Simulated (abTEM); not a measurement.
# Electron beams through RbAu along [110]

RbAu, cubic, space group Pm3̄m (No. 221), with a = 4.189 Å. A parallel beam of 200 keV electrons enters along [110]; the intensities behind ever thicker crystals come from a multislice simulation (abTEM) with the atoms at rest. Each diffracted beam stands for itself alone; its equivalents by symmetry are as strong.

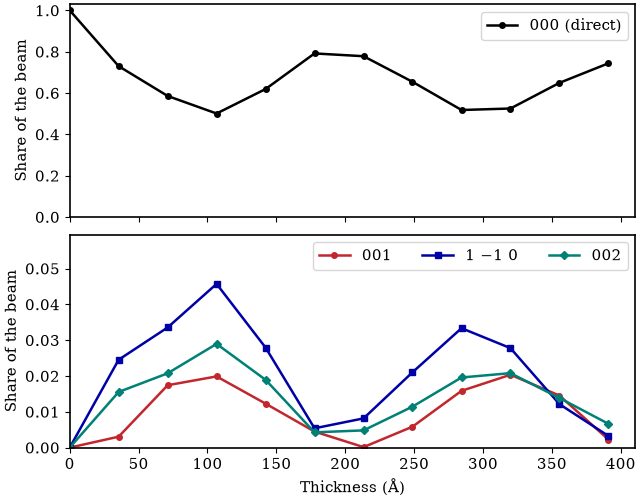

The direct beam falls to 50 % near 107 Å and is back at 79 % near 178 Å. Electrons scatter so strongly that those in the diffracted beams are scattered back again; in thick crystals intensity swings to and fro between the beams. The strongest diffracted beam, 1 −1 0, reaches 4.6 % at 107 Å. The potential includes the change by bonding. With free atoms instead, the largest difference among the thicknesses shown is on 000 at 356 Å: 63.6 instead of 64.9 %. Whether RbAu takes this structure at room conditions isn't tested here.

Measured cost: 5.8 s on 1 thread of Arm Neoverse V2, shared host (abTEM, diffraction pattern, RbAu).
